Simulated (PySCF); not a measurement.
Run report: CH4ClSi, single-point calculation

System: CH4ClSi, multiplicity 2.
Method: NEVPT2/6-31G, ROHF, sfX2C (PySCF 2.14.0).

The geometry comes from this level: GFN2-xTB.

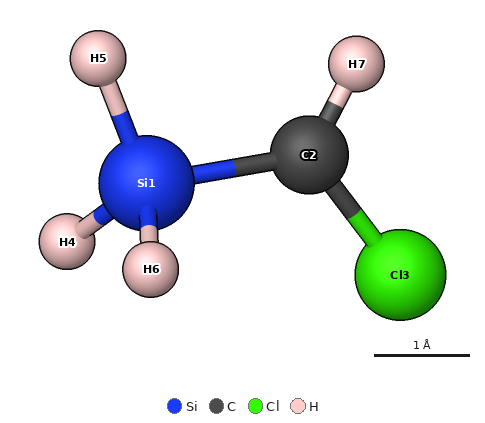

The input geometry (ball-and-stick view, seen at a tilt; atoms are numbered from 1 in the order of the input). Bond lengths as drawn: C–Cl 1.69 Å, C–H 1.08 Å, C–Si 1.86 Å and H–Si 1.46 to 1.47 Å.

**The input (job.py)**
```python
# [SiH3][CH]Cl
from pyscf import gto, scf, mcscf, mrpt
from pyscf import df

molecule = gto.M(
    atom=[
    ('Si', (-0.682180, 0.341260, -0.284310)),
    ('C', (0.961750, -0.300430, 0.296940)),
    ('Cl', (1.102660, -1.778310, 1.107020)),
    ('H', (-1.302230, -0.615500, -1.205790)),
    ('H', (-0.398010, 1.610760, -0.949180)),
    ('H', (-1.587970, 0.533440, 0.853480)),
    ('H', (1.905980, 0.208770, 0.181860)),
],
    max_memory=1860,
    basis='6-31g',
    spin=1,
    charge=0,
    verbose=3,
    symmetry=True,
    cart=True,
)

calc0 = scf.ROHF(molecule)
calc0 = calc0.x2c()
calc0 = calc0.density_fit(auxbasis=df.aug_etb(molecule, beta=2.0))
calc0.conv_tol = 1e-05
calc0.init_guess = 'atom'
calc0.diis_space = 12
calc0.max_cycle = 100
calc0.kernel()

cas = mcscf.CASSCF(calc0, 10, 11)
cas.fix_spin_(ss=0.75)
cas.natorb = True
cas.kernel()
e_pt2 = mrpt.NEVPT(cas).kernel()
e_final = cas.e_tot + e_pt2
print('E(%s) = %.9f' % ('NEVPT2', e_final))
```

Run as:
```bash
OMP_NUM_THREADS=1 python job.py
```

**Output**
```
converged SCF energy = -790.252667064445
CASSCF energy = -790.326737810078
CASCI E = -790.326737810078  E(CI) = -21.9900826776135  S^2 = 0.7500000
Sr    (-1)',   E = -0.01844057131787
Si    (+1)',   E = -0.00166406815387
Sijrs (0)  ,   E = -0.03155058923552
Sijr  (+1) ,   E = -0.00501952371133
Srsi  (-1) ,   E = -0.02201326344066
Srs   (-2) ,   E = -0.01233657946231
Sij   (+2) ,   E = -0.00203652260896
Sir   (0)' ,   E = -0.02246721605497
Nevpt2 Energy = -0.115528333985485
E(NEVPT2) = -790.442266144
```

**Results in brief**

```tsv
quantity	value
outcome	converged
total energy	−790.442266 hartree
SCF energy	−790.252667 hartree
correlation energy	−0.189599 hartree
basis functions	43
⟨S²⟩	0.750
hardware	1 thread of Arm Neoverse V1, 24 GiB of memory available, shared host
wall time	64 s
peak memory	0.17 GiB
```

Settings chosen away from the usual ones: tied set to false; diis_space set to 12; guess set to atom (from minao); conv set to 1e-05.
